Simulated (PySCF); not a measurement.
Single-point calculation of LiNa

- system: LiNa (lithium sodium)
- method: QCISD(T)/STO-3G, RHF (PySCF 2.14.0)

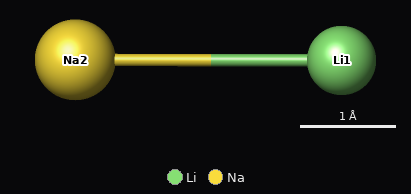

**Figure 1.** The structure as given in the input (ball-and-stick view, seen on its broad side; atoms are numbered from 1 in the order of the input). Sticks mark near contacts. Bond lengths as drawn: Li–Na 2.81 Å.

### Input (job.py)
```python
from pyscf import gto, cc

mol = gto.M(
    atom='input.xyz',
    charge=0,
    spin=0,
    basis='sto-3g',
    verbose=3,
    max_memory=1860,
)

mf = mol.RHF()
mf.conv_tol = 1e-10
mf.kernel()
if not mf.converged:
    mf = mf.newton().run(mf.mo_coeff, mf.mo_occ)

mycc = cc.QCISD(mf, frozen=1)
mycc.kernel()
e_t = mycc.qcisd_t()
e_tot = mycc.e_tot + e_t
print(f'total energy: {e_tot:.8f} hartree')
```

### File input.xyz
```
2
LiNa
Li     0.000000     0.000000     0.000000
Na     0.000000     0.000000     2.810000
```

Launch command:
```bash
OMP_NUM_THREADS=1 python job.py
```

### The program's output
```
converged SCF energy = -167.207875407098
E(QCISD) = -167.2785573743025  E_corr = -0.07068196720437474
QCISD(T) correction = -0.00160391556289941
total energy: -167.28016129 hartree
```

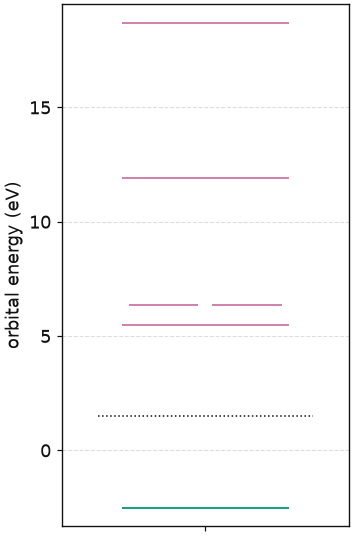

**Figure 2.** Orbital energies near the frontier (SCF reference); the dotted line parts filled from empty levels, and levels within 0.02 eV of each other stand side by side. Highest filled −2.52 eV, lowest empty 5.48 eV, 8.00 eV apart.

### Results in brief

| quantity | value |
| --- | --- |
| outcome | converged |
| total energy | −167.280161 hartree |
| SCF energy | −167.207875 hartree |
| correlation energy | −0.072286 hartree |
| (T) correction | −0.001604 hartree |
| basis functions | 14 |
| T1 diagnostic | 0.023 |
| HOMO of the SCF reference | −2.52 eV |
| LUMO of the SCF reference | 5.48 eV |
| hardware | 1 thread of Arm Neoverse V2, 24 GiB of memory available, shared host |
| wall time | 0.62 s |
| peak memory | 0.12 GiB |

### Remarks

The record of the run, not the program, notes: large T1 diagnostic.
